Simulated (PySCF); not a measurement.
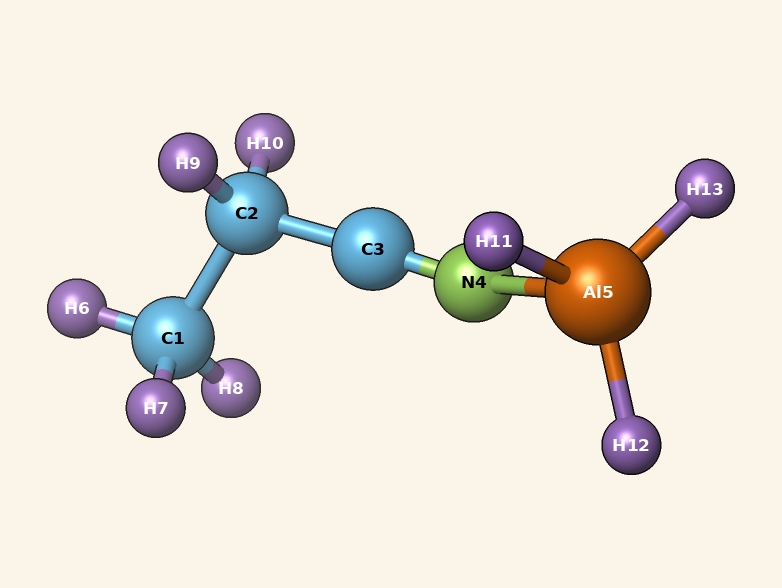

Computed geometry: GFN2-xTB optimisation. No frequency run is at hand to confirm it as a minimum. Properties computed with B3LYP/pcJ-1 indirect spin-spin coupling, non-relativistic, gas phase (PySCF 2.14.0). Isotopes: 27Al, 13C, 1H, 15N.

Give the spin–spin coupling constants of these pairs, with the number of bonds between them: C3/N4, N4/Al5, C2/N4, N4/H12, N4/H11, N4/H13, C1/N4, N4/H10, N4/H9.

```tsv
pair	bonds apart	J (Hz)
C3, N4	1	−36.9
N4, Al5	1	7.2
C2, N4	2	1.4
N4, H12	2	−5.3
N4, H11	2	−4.0
N4, H13	2	−5.0
C1, N4	3	−0.9
N4, H10	3	−2.0
N4, H9	3	−2.8
```

The geometry is semi-empirical. Around Al such bond lengths and angles can be off by a tenth of an ångström or more and by several degrees, and values that hang on the shape move with them.

The B3LYP/pcJ-1 indirect spin-spin coupling run behind this (13 atoms in its input) took 29 s on one thread (processor not recorded).
